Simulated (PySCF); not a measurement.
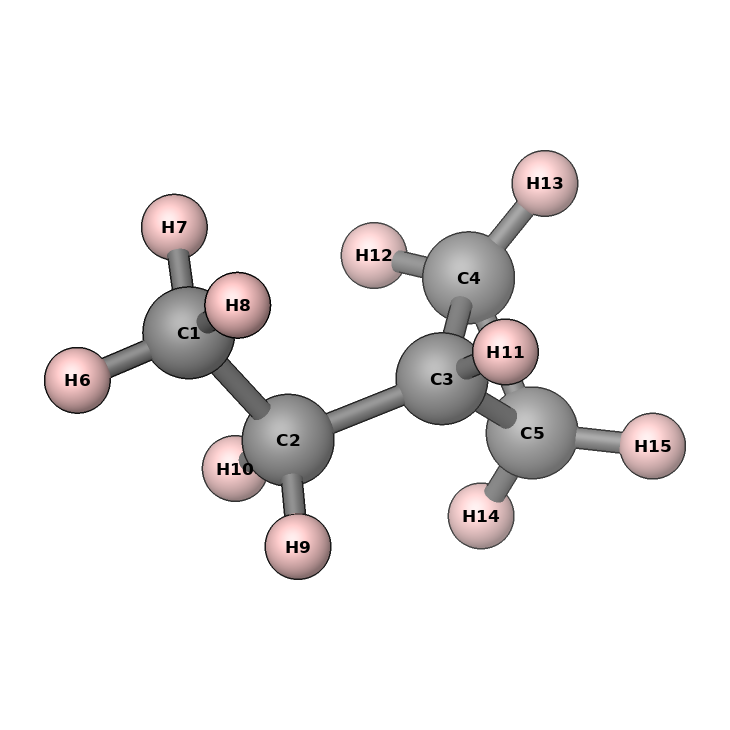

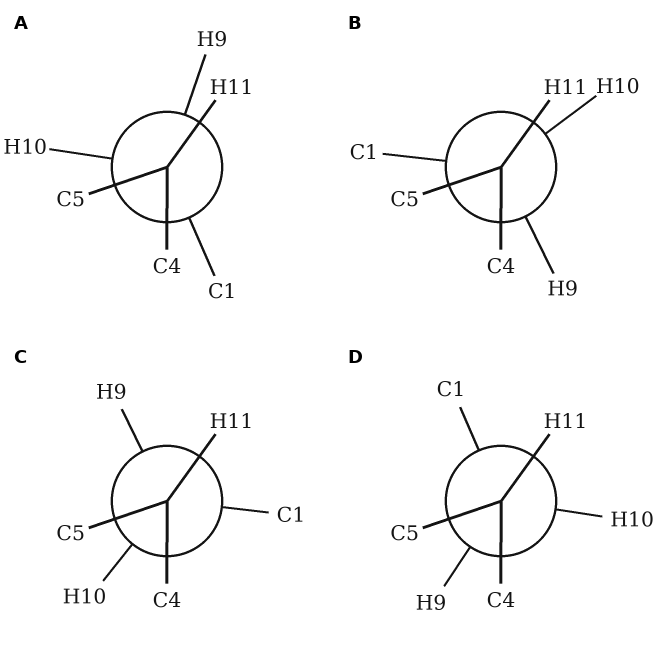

Depth is shown by fading: the farther an atom, the more it takes the colour of the background. Bonds that would overlap in a projection are set slightly apart. The geometry was computed by an optimisation with PBE0-D3(BJ)/def2-SVP. No frequency run is at hand to confirm it as a minimum.

**Which Newman projection shows the view along C3–C2, with C3 in front?**

C. The torsion angle C4–C3–C2–C1 is −84°, about perpendicular.

Timing: the PBE0-D3(BJ)/def2-SVP geometry optimisation behind this (15 atoms in its input) needed 39 s of wall time on one thread of Intel Xeon Platinum 8581C, with a peak memory of 0.48 GiB. The host was shared with other jobs.
